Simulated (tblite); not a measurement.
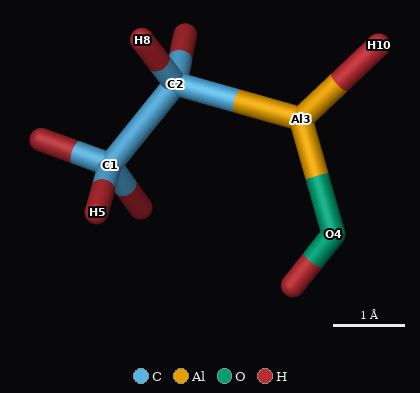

Fig. 1: The structure (stick view, seen at a tilt; atoms are numbered from 1 in the order of the input). Sticks mark near contacts. Bond lengths as drawn: Al–C 1.96 Å, Al–H 1.58 Å, Al–O 1.70 Å, C–C 1.53 Å, C–H 1.09 to 1.10 Å and H–O 0.96 Å.

## C2H7AlO: property calculation

The run: property calculation of C2H7AlO, SMILES C[CH2][AlH][OH]. Method and program: GFN2-xTB, U-SCC (tblite 0.8.0).

The geometry comes from this level: PBE0-D4/def2-TZVP.

What the program printed:
```
------------------------------------------------------------
  cycle        total energy    energy error   density error
------------------------------------------------------------
      1     -12.82626815583  -1.2966507E+01   3.1120981E-01
      2     -12.99761446526  -1.7134631E-01   2.6023825E-01
      3     -13.01165303488  -1.4038570E-02   1.2723176E-01
      4     -13.02011864060  -8.4656057E-03   2.3929465E-02
      5     -13.02428291849  -4.1642779E-03   2.0717925E-02
      6     -13.02502604049  -7.4312199E-04   6.2263236E-03
      7     -13.02507194274  -4.5902259E-05   1.5753219E-03
      8     -13.02507976756  -7.8248184E-06   1.1482860E-03
      9     -13.02508318708  -3.4195122E-06   5.3367852E-04
     10     -13.02508510989  -1.9228124E-06   1.3615640E-04
     11     -13.02508512889  -1.9004078E-08   4.4706910E-05
     12     -13.02508513174  -2.8514400E-09   1.7208558E-05
------------------------------------------------------------

 total:                                   0.011 sec
------------------------------------------------------------
  cycle        total energy    energy error   density error
------------------------------------------------------------
      1     -12.77138124145  -1.2911620E+01   5.1752047E-01
      2     -12.83098601852  -5.9604777E-02   2.8998135E-01
      3     -12.79995560343   3.1030415E-02   1.5308002E-01
      4     -12.86112015185  -6.1164548E-02   7.8229828E-02
      5     -12.86635314728  -5.2329954E-03   4.8544764E-02
      6     -12.86894992498  -2.5967777E-03   2.5640996E-02
      7     -12.86940464906  -4.5472409E-04   1.0710979E-02
      8     -12.86944622514  -4.1576074E-05   4.3139951E-03
      9     -12.86947094610  -2.4720965E-05   2.3703134E-03
     10     -12.86948130270  -1.0356604E-05   1.0019306E-03
     11     -12.86948427987  -2.9771673E-06   2.3261003E-04
     12     -12.86948428594  -6.0731562E-09   2.1263673E-04
     13     -12.86948431111  -2.5165344E-08   1.7497349E-04
     14     -12.86948439443  -8.3324547E-08   2.3183477E-05
     15     -12.86948439488  -4.5018922E-10   1.8967110E-05
------------------------------------------------------------

 total:                                   0.014 sec
------------------------------------------------------------
  cycle        total energy    energy error   density error
------------------------------------------------------------
      1     -12.51080631303  -1.2651045E+01   8.4206665E-01
      2     -12.60329913506  -9.2492822E-02   5.0455083E-01
      3     -12.56667313940   3.6625996E-02   1.1151552E-01
      4     -12.60337525261  -3.6702113E-02   7.2924715E-02
      5     -12.62025065690  -1.6875404E-02   2.9851451E-02
      6     -12.62150761986  -1.2569630E-03   1.6259415E-02
      7     -12.62274887825  -1.2412584E-03   4.8375998E-03
      8     -12.62272886897   2.0009279E-05   3.3275123E-03
      9     -12.62280071180  -7.1842831E-05   8.5903975E-04
     10     -12.62280123020  -5.1840061E-07   4.4968772E-04
     11     -12.62280145812  -2.2791405E-07   1.6910419E-04
     12     -12.62280158923  -1.3111057E-07   5.6058987E-05
     13     -12.62280160410  -1.4870725E-08   2.2756340E-05
     14     -12.62280160522  -1.1194619E-09   6.6484019E-06
------------------------------------------------------------

 total:                                   0.011 sec
charge +0, 0 unpaired: E = -13.02508513 Eh, relative 0.0000 eV
charge +0, 2 unpaired: E = -12.86948439 Eh, relative 4.2341 eV
charge +0, 4 unpaired: E = -12.62280161 Eh, relative 10.9467 eV
```

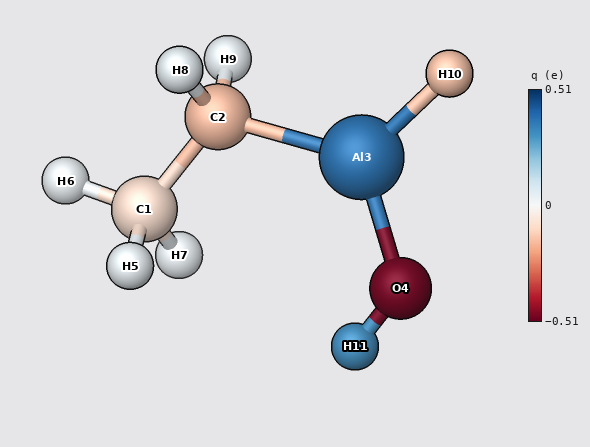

Fig. 2: Mulliken charges, as the colour of each atom (ball-and-stick view, seen at a tilt; atoms are numbered from 1 in the order of the input). By element: C −0.16 to −0.09, Al +0.38, O −0.49 and H −0.14 to +0.32 e.

This output came from the following input.

Input (xtb_job.py):
```python
import json
import numpy as np
from tblite.interface import Calculator
from tblite.interface import symbols_to_numbers

symbols = list(map(str, np.loadtxt("input.xyz", skiprows=2, usecols=0, dtype=str, ndmin=1)))
numbers = np.array(symbols_to_numbers(symbols))
positions = np.loadtxt("input.xyz", skiprows=2, usecols=(1, 2, 3), ndmin=2) / 0.529177210903

def run(charge, uhf):
    xtb = Calculator("GFN2-xTB", numbers, positions, charge=charge, uhf=uhf)
    xtb.add("spin-polarization", 1.0)
    return xtb.singlepoint()

states = [[0, 0], [0, 2], [0, 4]]  # charge, unpaired electrons
runs = [run(q, n) for q, n in states]
e = np.array([x.get('energy') for x in runs])
for (q, n), x in zip(states, e):
    print(f"charge {q:+d}, {n} unpaired: E = {x:.8f} Eh, relative {(x - e[0]) * 27.211386:.4f} eV")
out = {k: np.asarray(runs[0].get(k)).tolist() for k in ("energy", "gradient", "charges", "dipole", "orbital-energies", "orbital-occupations")}
out.update(symbols=symbols, positions=(positions * 0.529177210903).tolist(), state_energies=e.tolist(), state_charges=[x.get("charges").tolist() for x in runs])
json.dump(out, open("results.json", "w"))
```

File input.xyz:
```
11

C     -1.111600     0.829400     0.106400
C      0.175900     0.388000     0.802000
Al     1.254500    -0.947900    -0.137800
O      0.762600    -1.576800    -1.639300
H     -1.791000    -0.011900    -0.058700
H     -1.662600     1.575000     0.687600
H     -0.910600     1.273300    -0.872900
H     -0.049300    -0.010000     1.800700
H      0.818800     1.256800     0.997900
H      2.622300    -1.522700     0.412400
H     -0.043800    -1.310100    -2.077800
```

Command:
```bash
python xtb_job.py
```

Summary:

| quantity | value |
| --- | --- |
| outcome | converged |
| total energy | −13.025085 hartree |
| basis functions | 28 |
| largest force | 1.755 eV/Å |
| HOMO | −10.14 eV |
| LUMO | −5.78 eV |
| dipole moment | 2.45 D |
| hardware | 1 thread of Intel Xeon @ 2.50GHz (Skylake/Cascade Lake), 160 GiB of memory available, shared host |
| peak memory | 0.11 GiB |

The tblite run behind this (11 atoms in its input) needed 0.26 s of wall time on one thread of Intel Xeon Platinum 8259CL (Skylake/Cascade Lake). The machine was shared with other jobs, which can slow a run.
